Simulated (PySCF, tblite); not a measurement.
# VN₃H₆ (triplet): changes of charge

What do calculations give for the changes of charge of VN₃H₆ (triplet) (`[NH2][V]([NH2])[NH2]`)?

Computed with tblite 0.8.0 and PySCF 2.14.0 and routines of our own; the level stands in each step. Atoms count from 0.

## Step 1: The starting structure

10 atoms, charge 0, multiplicity 3; geometry from: start built from the parent or by distance geometry.

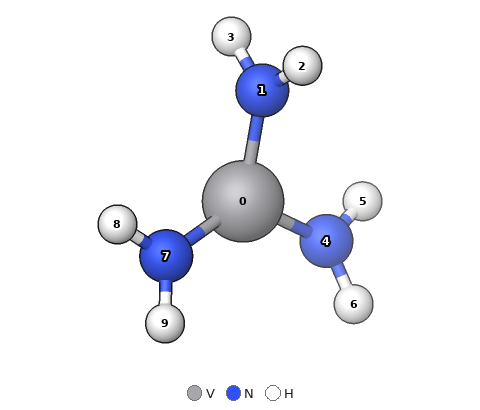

The starting geometry (vanadium grey, nitrogen blue, hydrogen white); sticks join atoms by distance alone.

## Step 2: Optimising the geometry with GFN2-xTB

Job settings and geometry (Å):

```
{"job": {"kind": "relax", "xc": "GFN2-xTB", "basis": "xTB"}, "charge": 0, "multiplicity": 3}
V     -0.159200    -0.006100     0.180400
N      1.588300     0.001900     0.121300
H      2.210400    -0.018400    -0.680500
H      2.183800     0.012000     0.958300
N     -0.837900     1.623800    -0.024900
H     -0.353300     2.478000     0.216400
H     -1.698800     1.892200    -0.521700
N     -0.837100    -1.613200    -0.023400
H     -0.344200    -2.485600     0.208200
H     -1.734200    -1.875400    -0.479000
```

Launch:

```bash
OMP_NUM_THREADS=1 python redox_run.py task.json out
```

The driver reads the jobs from task.json and runs them one after another.

The program printed:

```text
step      E/eV     max force
  0    -372.13191    0.912
  1    -372.15367    0.230
  2    -372.15586    0.138
  3    -372.15701    0.053
  4    -372.15720    0.056
  5    -372.15749    0.036
  6    -372.15757    0.027
  7    -372.15765    0.030
  8    -372.15775    0.043
  9    -372.15784    0.036
 10    -372.15789    0.017
 11    -372.15791    0.012
 12    -372.15793    0.011
 13    -372.15794    0.009
```

Along the way:

```
step  energy from step 0 (eV)  largest force (eV/Å)
   0                   0.0000                0.9123
   1                  -0.0218                0.2302
   2                  -0.0240                0.1378
   3                  -0.0251                0.0530
   4                  -0.0253                0.0559
   5                  -0.0256                0.0356
   6                  -0.0257                0.0275
   7                  -0.0257                0.0302
   8                  -0.0258                0.0434
   9                  -0.0259                0.0365
  10                  -0.0260                0.0166
  11                  -0.0260                0.0121
  12                  -0.0260                0.0112
  13                  -0.0260                0.0093
```

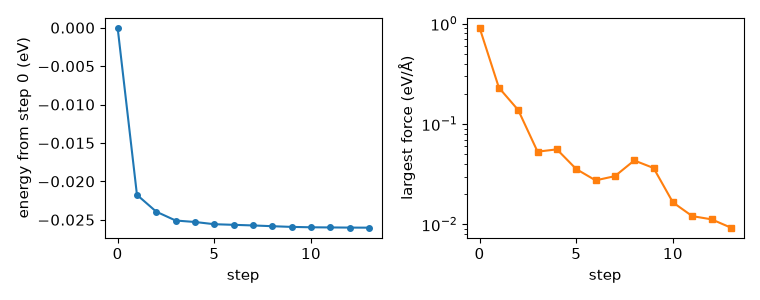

Energy and force, step by step.

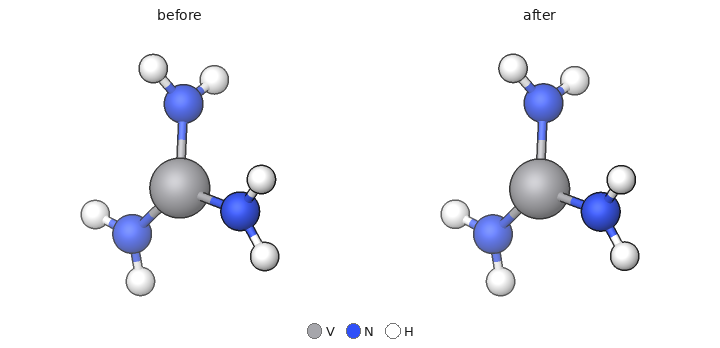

Before and after, at one scale.

Close pairs (by a distance rule), those that changed most:

```
 bond  before (Å)  after (Å)  change (Å)
V0–N1       1.749      1.775      +0.027
N7–H9       1.040      1.019      -0.021
V0–N7       1.756      1.769      +0.012
N7–H8       1.028      1.018      -0.011
N4–H6       1.030      1.019      -0.011
V0–N4       1.777      1.769      -0.008
N4–H5       1.011      1.018      +0.007
N1–H3       1.027      1.021      -0.007
```

The end geometry stands in the next job.

## Step 3: Infrared spectrum with GFN2-xTB

Job settings and geometry (Å):

```
{"job": {"kind": "ir", "xc": "GFN2-xTB", "basis": "xTB"}, "charge": 0, "multiplicity": 3}
V     -0.172200     0.001001     0.181059
N      1.602373    -0.002964     0.132532
H      2.197856    -0.013605    -0.693996
H      2.188511     0.010610     0.968090
N     -0.837177     1.624907    -0.043053
H     -0.345768     2.476154     0.221710
H     -1.701927     1.885184    -0.515197
N     -0.844447    -1.621548    -0.026753
H     -0.345573    -2.477399     0.207020
H     -1.723882    -1.873031    -0.476467
```

The program printed:

```text
mode    cm-1     km/mol
  1      67.9      9.37
  2     145.3      0.71
  3     164.7      4.15
  4     188.8      0.45
  5     229.7     24.46
  6     309.5     11.76
  7     385.1      1.53
  8     426.8    200.15
  9     435.9     75.30
 10     472.5     10.25
 11     489.1    223.51
 12     537.1     72.81
 13     558.8    228.58
 14     631.5     85.61
 15     644.1     80.06
 16    1476.3     15.29
 17    1476.9      4.47
 18    1486.5      0.55
 19    3275.9     27.13
 20    3317.4     15.40
 21    3319.2      7.80
 22    3321.4      7.60
 23    3352.0      7.55
 24    3354.7     22.01
ZPE 179.841  H(298)-E 204.489  G(298)-E 95.289 kJ/mol  S 366.26 J/(mol K)
```

The strongest bands and the atoms that carry them (share of the mass-weighted mode):

```
cm⁻¹  km/mol                               atoms
 427   200.2           H2 55 %, H3 20 %, N1 16 %
 436    75.3  H8 23 %, H5 22 %, H9 14 %, H6 13 %
 489   223.5  H9 22 %, N7 19 %, H8 16 %, N4 13 %
 537    72.8  H3 34 %, N1 19 %, H2 18 %, N7 12 %
 559   228.6  N4 20 %, N7 19 %, H2 17 %, N1 12 %
 632    85.6           V0 34 %, N4 28 %, N7 26 %
 644    80.1                    N1 44 %, V0 31 %
3276    27.1                    H3 84 %, H2 11 %
```

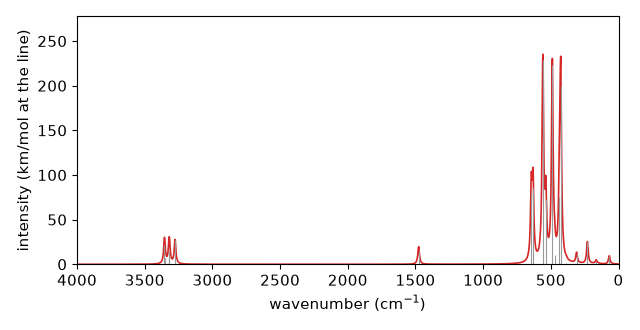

The infrared spectrum from these modes, unscaled. Lines are broadened to a width of 14 cm⁻¹ (Lorentzian).

## Step 4: Relaxing the molecule at BP86-D3(BJ)/def2-SVP

Settings changed since step 3:

```diff
@@ -1,2 +1,2 @@
-{"job": {"kind": "ir", "xc": "GFN2-xTB", "basis": "xTB"}, "charge": 0, "multiplicity": 3}
+{"job": {"xc": "BP86", "basis": "def2-SVP", "d3": "d3bj", "grid": 1, "kind": "geom"}, "charge": 0, "multiplicity": 3}
 V     -0.172200     0.001001     0.181059
```

The program printed:

```text
step   0  E = -1111.81023227  max force = 0.036904
step   1  E = -1111.82270056  max force = 0.006529
step   2  E = -1111.82308226  max force = 0.001532
step   3  E = -1111.82333366  max force = 0.001609
step   4  E = -1111.82342788  max force = 0.001512
step   5  E = -1111.82348346  max force = 0.000282
step   6  E = -1111.82348563  max force = 0.000075
optimisation converged
```

It took 79 s on 1 thread of Arm Neoverse V1, shared host.

Along the way:

```
step  energy from step 0 (eV)  largest force component (eV/Å)
   0                   0.0000                          1.8977
   1                  -0.3393                          0.3357
   2                  -0.3497                          0.0788
   3                  -0.3565                          0.0827
   4                  -0.3591                          0.0778
   5                  -0.3606                          0.0145
   6                  -0.3606                          0.0039
```

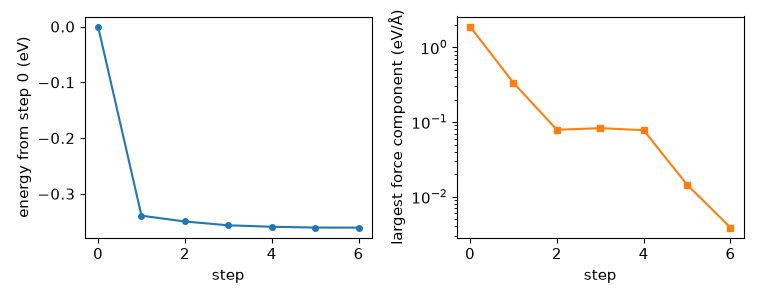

Energy and largest force along the relaxation.

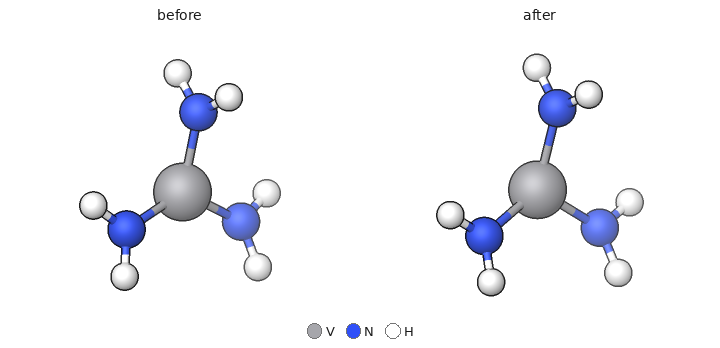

The geometry before (left) and after (right).

Close pairs (by a distance rule), those that changed most:

```
 bond  before (Å)  after (Å)  change (Å)
V0–N7       1.769      1.861      +0.093
V0–N4       1.769      1.861      +0.092
V0–N1       1.775      1.854      +0.079
N7–H8       1.018      1.029      +0.011
N4–H5       1.018      1.029      +0.011
N1–H3       1.021      1.031      +0.010
N1–H2       1.019      1.029      +0.010
N4–H6       1.019      1.028      +0.009
```

The final coordinates are the input of the step that follows.

```
                         at the end point                value
  point group (found at 0.08 Å tolerance)                   Cs
rotational constants (GHz, main isotopes)  5.685, 5.107, 2.824
                        dipole moment (D)                 0.54
                                     ⟨S²⟩                2.026
```

## Step 5: Single point (VN3H6 (triplet)): PBE0-D3(BJ)/ma-def2-SVP

Geometry: BP86-D3(BJ)/def2-SVP.

Job settings and geometry (Å):

```
{"job": {"kind": "sp", "xc": "PBE0", "basis": "ma-def2-SVP", "d3": "d3bj", "grid": 2}, "charge": 0, "multiplicity": 3}
V     -0.112592     0.001512     0.344950
N      1.735429    -0.005860     0.192245
H      2.309816    -0.006832    -0.661507
H      2.359355     0.000065     1.013083
N     -0.918357     1.639171    -0.020339
H     -0.465498     2.544731     0.162738
H     -1.722904     1.800040    -0.639970
N     -0.932107    -1.633177    -0.002027
H     -0.483573    -2.540365     0.183419
H     -1.744843    -1.793178    -0.611122
```

The program printed:

```text
coarse grid: 37752 points
cycle   1  E = -1111.0983895495  dE = -1.346e-01  |g| = 5.815e-01  |ddm| = 2.692e+00
cycle   2  E = -1109.7811002711  dE =  1.317e+00  |g| = 1.353e+00  |ddm| = 9.276e+00
cycle   3  E = -1111.0545862500  dE = -1.273e+00  |g| = 7.306e-01  |ddm| = 9.223e+00
cycle   4  E = -1111.2398695061  dE = -1.853e-01  |g| = 3.089e-01  |ddm| = 3.001e-01
cycle   5  E = -1111.2898679452  dE = -5.000e-02  |g| = 3.126e-02  |ddm| = 3.550e-01
cycle   6  E = -1111.2905276431  dE = -6.597e-04  |g| = 6.637e-03  |ddm| = 4.830e-02
cycle   7  E = -1111.2906149106  dE = -8.727e-05  |g| = 3.262e-03  |ddm| = 2.261e-02
cycle   8  E = -1111.2906465015  dE = -3.159e-05  |g| = 3.740e-03  |ddm| = 1.635e-02
cycle   9  E = -1111.2906666994  dE = -2.020e-05  |g| = 1.087e-03  |ddm| = 1.328e-02
cycle  10  E = -1111.2906697601  dE = -3.061e-06  |g| = 3.375e-04  |ddm| = 6.823e-03
final grid: 78504 points
cycle  11  E = -1111.2906987112  dE = -2.052e-07  |g| = 2.812e-04  |ddm| = 1.845e-03
cycle  12  E = -1111.2906987348  dE = -2.362e-08  |g| = 4.010e-04  |ddm| = 1.007e-03
cycle  13  E = -1111.2906988147  dE = -7.990e-08  |g| = 1.676e-04  |ddm| = 7.094e-04
cycle  14  E = -1111.2906988385  dE = -2.386e-08  |g| = 8.488e-05  |ddm| = 3.330e-04
cycle  15  E = -1111.2906988560  dE = -1.745e-08  |g| = 6.819e-05  |ddm| = 3.862e-04
cycle  16  E = -1111.2906988679  dE = -1.188e-08  |g| = 1.598e-05  |ddm| = 5.089e-04
cycle  17  E = -1111.2906988683  dE = -3.774e-10  |g| = 7.670e-06  |ddm| = 5.655e-05
converged SCF energy = -1111.2906988683
```

Wall time 44 s (1 thread of Arm Neoverse V1, shared host).

## Step 6: Single point (VN₃H₆+ (doublet)): PBE0-D3(BJ)/ma-def2-SVP

Geometry: BP86-D3(BJ)/def2-SVP, that of another charge or spin state.

Settings changed since step 5:

```diff
@@ -1,2 +1,2 @@
-{"job": {"kind": "sp", "xc": "PBE0", "basis": "ma-def2-SVP", "d3": "d3bj", "grid": 2}, "charge": 0, "multiplicity": 3}
+{"job": {"kind": "sp", "xc": "PBE0", "basis": "ma-def2-SVP", "d3": "d3bj", "grid": 2}, "charge": 1, "multiplicity": 2}
 V     -0.112592     0.001512     0.344950
```

The program printed:

```text
coarse grid: 37752 points
cycle   1  E = -1110.9504230511  dE =  1.340e-02  |g| = 3.803e-01  |ddm| = 2.628e+00
cycle   2  E = -1110.6098707419  dE =  3.406e-01  |g| = 1.016e+00  |ddm| = 8.518e-01
cycle   3  E = -1110.9486308339  dE = -3.388e-01  |g| = 3.476e-01  |ddm| = 9.013e-01
cycle   4  E = -1111.0108451347  dE = -6.221e-02  |g| = 1.102e-01  |ddm| = 5.888e-01
cycle   5  E = -1111.0155893208  dE = -4.744e-03  |g| = 5.455e-02  |ddm| = 1.023e-01
cycle   6  E = -1111.0172574915  dE = -1.668e-03  |g| = 9.402e-03  |ddm| = 5.523e-02
cycle   7  E = -1111.0175452440  dE = -2.878e-04  |g| = 6.394e-03  |ddm| = 2.813e-02
cycle   8  E = -1111.0179955428  dE = -4.503e-04  |g| = 6.951e-03  |ddm| = 5.437e-02
cycle   9  E = -1111.0185249614  dE = -5.294e-04  |g| = 9.093e-03  |ddm| = 1.092e-01
cycle  10  E = -1111.0186054457  dE = -8.048e-05  |g| = 3.265e-03  |ddm| = 2.001e-02
cycle  11  E = -1111.0186423344  dE = -3.689e-05  |g| = 2.463e-03  |ddm| = 1.814e-02
cycle  12  E = -1111.0186695160  dE = -2.718e-05  |g| = 1.390e-03  |ddm| = 1.665e-02
cycle  13  E = -1111.0186993796  dE = -2.986e-05  |g| = 1.291e-03  |ddm| = 2.216e-02
cycle  14  E = -1111.0187289874  dE = -2.961e-05  |g| = 1.539e-03  |ddm| = 2.560e-02
cycle  15  E = -1111.0187638578  dE = -3.487e-05  |g| = 7.667e-04  |ddm| = 3.948e-02
cycle  16  E = -1111.0187806485  dE = -1.679e-05  |g| = 8.234e-04  |ddm| = 2.863e-02
cycle  17  E = -1111.0187881790  dE = -7.531e-06  |g| = 5.778e-04  |ddm| = 1.699e-02
final grid: 78504 points
cycle  18  E = -1111.0188132674  dE =  5.274e-08  |g| = 1.373e-03  |ddm| = 2.642e-03
cycle  19  E = -1111.0188052295  dE =  8.038e-06  |g| = 4.451e-03  |ddm| = 5.070e-03
cycle  20  E = -1111.0188144853  dE = -9.256e-06  |g| = 8.857e-04  |ddm| = 4.317e-03
cycle  21  E = -1111.0188149765  dE = -4.912e-07  |g| = 2.496e-04  |ddm| = 8.722e-04
cycle  22  E = -1111.0188171287  dE = -2.152e-06  |g| = 1.910e-04  |ddm| = 8.676e-03
cycle  23  E = -1111.0188180684  dE = -9.397e-07  |g| = 1.549e-04  |ddm| = 5.106e-03
cycle  24  E = -1111.0188191659  dE = -1.098e-06  |g| = 1.306e-04  |ddm| = 8.587e-03
cycle  25  E = -1111.0188195351  dE = -3.692e-07  |g| = 9.545e-05  |ddm| = 5.380e-03
cycle  26  E = -1111.0188196352  dE = -1.001e-07  |g| = 4.998e-05  |ddm| = 3.037e-03
cycle  27  E = -1111.0188196545  dE = -1.935e-08  |g| = 2.060e-05  |ddm| = 1.552e-03
cycle  28  E = -1111.0188196565  dE = -1.965e-09  |g| = 6.571e-06  |ddm| = 3.574e-04
converged SCF energy = -1111.0188196565
```

Run time: 77 s. Hardware: 1 thread of Arm Neoverse V1, shared host.

## Step 7: Relaxing the molecule with GFN2-xTB

This step treats VN3H6+ (doublet).

Job settings and geometry (Å):

```
{"job": {"kind": "relax", "xc": "GFN2-xTB", "basis": "xTB"}, "charge": 1, "multiplicity": 2}
V     -0.096300    -0.004600     0.339700
N      1.724700     0.002800     0.169200
H      2.327300    -0.014400    -0.658300
H      2.356900     0.014700     0.992500
N     -0.921600     1.635300    -0.009000
H     -0.476500     2.543000     0.154000
H     -1.722500     1.805900    -0.651000
N     -0.920700    -1.624200     0.003000
H     -0.474600    -2.547200     0.182200
H     -1.754200    -1.795900    -0.605800
```

The program printed:

```text
step      E/eV     max force
  0    -360.43369    1.393
  1    -360.51610    0.945
  2    -360.72814    1.098
  3    -360.79142    0.909
  4    -360.84750    0.535
  5    -360.87551    0.643
  6    -360.94094    0.501
  7    -360.95304    0.289
  8    -360.96034    0.279
  9    -360.97244    0.444
 10    -360.99476    0.737
 11    -361.02122    0.843
 12    -361.04697    0.579
 13    -361.06752    0.200
 14    -361.07047    0.217
 15    -361.07671    0.341
 16    -361.08251    0.303
 17    -361.08679    0.228
 18    -361.08965    0.187
 19    -361.09339    0.230
 20    -361.09948    0.304
 21    -361.12329    0.554
 22    -361.14743    0.760
 23    -361.17575    0.643
 24    -361.19208    0.309
 25    -361.19576    0.343
 26    -361.20061    0.250
 27    -361.20281    0.144
 28    -361.20378    0.111
 29    -361.20511    0.111
 30    -361.20825    0.116
 31    -361.20972    0.112
 32    -361.21218    0.121
 33    -361.21373    0.114
 34    -361.21542    0.164
 35    -361.21680    0.143
 36    -361.21772    0.069
 37    -361.21808    0.043
 38    -361.21824    0.045
 39    -361.21843    0.048
 40    -361.21871    0.053
 41    -361.21901    0.050
 42    -361.21919    0.035
 43    -361.21926    0.020
 44    -361.21929    0.015
 45    -361.21932    0.014
 46    -361.21936    0.017
 47    -361.21939    0.016
 48    -361.21941    0.012
 49    -361.21943    0.013
 50    -361.21945    0.017
 51    -361.21949    0.026
 52    -361.21954    0.025
 53    -361.21958    0.018
 54    -361.21961    0.019
 55    -361.21965    0.015
 56    -361.21968    0.018
 57    -361.21971    0.012
 58    -361.21972    0.008
 59    -361.20312    0.770
 60    -361.21763    0.216
 61    -361.21963    0.143
 62    -361.22104    0.109
 63    -361.22136    0.046
 64    -361.22146    0.036
 65    -361.22152    0.022
 66    -361.22157    0.020
 67    -361.22159    0.016
 68    -361.22161    0.017
 69    -361.22163    0.021
 70    -361.22168    0.032
 71    -361.22177    0.046
 72    -361.22189    0.049
 73    -361.22199    0.030
 74    -361.22205    0.023
 75    -361.22210    0.021
 76    -361.22218    0.039
 77    -361.22232    0.056
 78    -361.22251    0.053
 79    -361.22268    0.035
 80    -361.22281    0.038
 81    -361.22296    0.040
 82    -361.22322    0.069
 83    -361.22365    0.084
 84    -361.22408    0.069
 85    -361.22430    0.039
 86    -361.22437    0.068
 87    -361.22456    0.037
 88    -361.22470    0.033
 89    -361.22503    0.069
 90    -361.22545    0.111
 91    -361.22603    0.134
 92    -361.22671    0.125
 93    -361.22763    0.103
 94    -361.22874    0.071
 95    -361.22943    0.102
 96    -361.22824    0.265
 97    -361.23014    0.074
 98    -361.23043    0.057
 99    -361.23110    0.050
100    -361.23200    0.057
101    -361.23243    0.053
102    -361.23283    0.053
103    -361.23313    0.045
104    -361.23343    0.037
105    -361.23364    0.024
106    -361.23371    0.042
107    -361.23381    0.026
108    -361.23387    0.024
109    -361.23397    0.027
110    -361.23407    0.030
111    -361.23418    0.031
112    -361.23432    0.042
113    -361.23448    0.034
114    -361.23465    0.032
115    -361.23474    0.018
116    -361.23479    0.021
117    -361.23484    0.028
118    -361.23491    0.032
119    -361.23502    0.028
120    -361.23511    0.020
121    -361.23517    0.011
122    -361.23519    0.010
```

Step by step: (not every step is listed)

```
step  energy from step 0 (eV)  largest force (eV/Å)
   0                   0.0000                1.3934
   1                  -0.0824                0.9446
   2                  -0.2944                1.0978
   3                  -0.3577                0.9086
   4                  -0.4138                0.5346
   5                  -0.4418                0.6434
   6                  -0.5072                0.5012
   7                  -0.5193                0.2892
   8                  -0.5266                0.2787
  18                  -0.6560                0.1873
  28                  -0.7701                0.1109
  38                  -0.7845                0.0455
  48                  -0.7857                0.0119
  58                  -0.7860                0.0077
  68                  -0.7879                0.0168
  78                  -0.7888                0.0533
  88                  -0.7910                0.0328
  98                  -0.7967                0.0570
 108                  -0.8002                0.0245
 117                  -0.8012                0.0278
 118                  -0.8012                0.0323
 119                  -0.8013                0.0280
 120                  -0.8014                0.0197
 121                  -0.8015                0.0112
 122                  -0.8015                0.0100
```

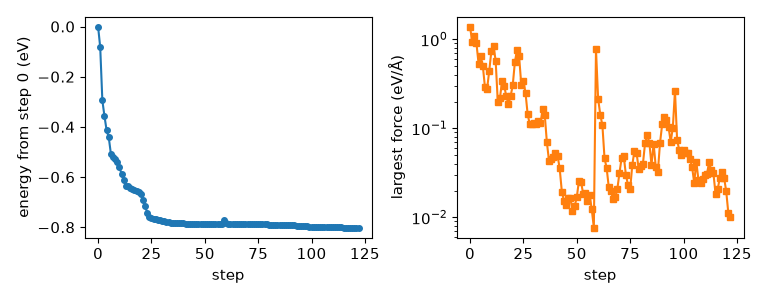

Energy and force, step by step.

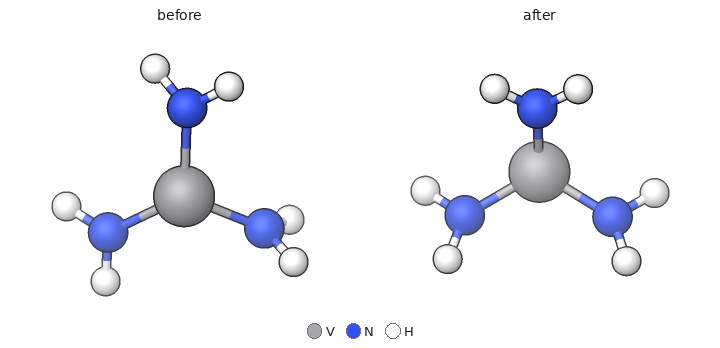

The geometry before (left) and after (right).

Distances of close pairs at the start and the end, largest changes first:

```
 bond  before (Å)  after (Å)  change (Å)
V0–H2       2.621      2.336      -0.286
V0–H9       2.618      2.334      -0.283
V0–N4       1.869      1.732      -0.137
V0–N7       1.848      1.717      -0.132
V0–N1       1.829      1.717      -0.112
N7–H8       1.041      1.022      -0.019
N4–H6       1.041      1.024      -0.017
N1–H3       1.038      1.022      -0.016
```

The next job starts from the end point, and lists it.

## Step 8: Harmonic vibrations with GFN2-xTB

Job settings and geometry (Å):

```
{"job": {"kind": "ir", "xc": "GFN2-xTB", "basis": "xTB"}, "charge": 1, "multiplicity": 2}
V      0.103662    -0.076379    -0.526208
N      1.690252     0.024200     0.121715
H      2.331187     0.618207    -0.424258
H      2.168526    -0.314238     0.958996
N     -0.757300     1.379033    -0.151880
H     -0.331138     2.277958     0.089591
H     -1.768168     1.455941    -0.010853
N     -0.856663    -1.429365    -0.085778
H     -0.915932    -2.067639     0.710074
H     -1.614570    -1.640595    -0.751436
```

The program printed:

```text
mode    cm-1     km/mol
  1     112.6      9.86
  2     120.6      4.44
  3     159.3      7.89
  4     226.8      2.56
  5     300.8     42.98
  6     360.5      0.30
  7     459.9     30.07
  8     531.1     48.43
  9     555.5     31.42
 10     638.5      8.87
 11     640.9     19.69
 12     653.6    340.93
 13     711.8    435.57
 14     739.1      6.97
 15     771.1     29.14
 16    1370.1     62.02
 17    1379.2      2.62
 18    1403.1     35.90
 19    3155.9     19.48
 20    3166.4      6.45
 21    3261.3     59.78
 22    3285.7     17.45
 23    3297.4     37.53
 24    3301.8     56.48
ZPE 183.047  H(298)-E 205.290  G(298)-E 101.458 kJ/mol  S 348.25 J/(mol K)
```

Which atoms move in the most intense modes:

```
cm⁻¹  km/mol                               atoms
 301    43.0  H9 33 %, H2 33 %, H8 11 %, H3 11 %
 531    48.4  H2 23 %, H9 23 %, N1 17 %, N7 17 %
 654   340.9           H8 23 %, H3 20 %, H9 11 %
 712   435.6           H6 25 %, H5 25 %, N4 14 %
1370    62.0  H3 25 %, H2 23 %, H8 21 %, H9 20 %
3261    59.8                    H5 52 %, H6 43 %
3297    37.5                    H3 48 %, H8 44 %
3302    56.5                    H8 48 %, H3 44 %
```

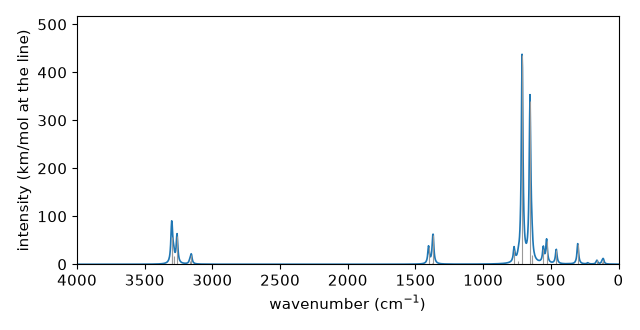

The infrared spectrum from these modes, unscaled. Lines are broadened to a width of 14 cm⁻¹ (Lorentzian).

(Continued in part 2 of 2.)
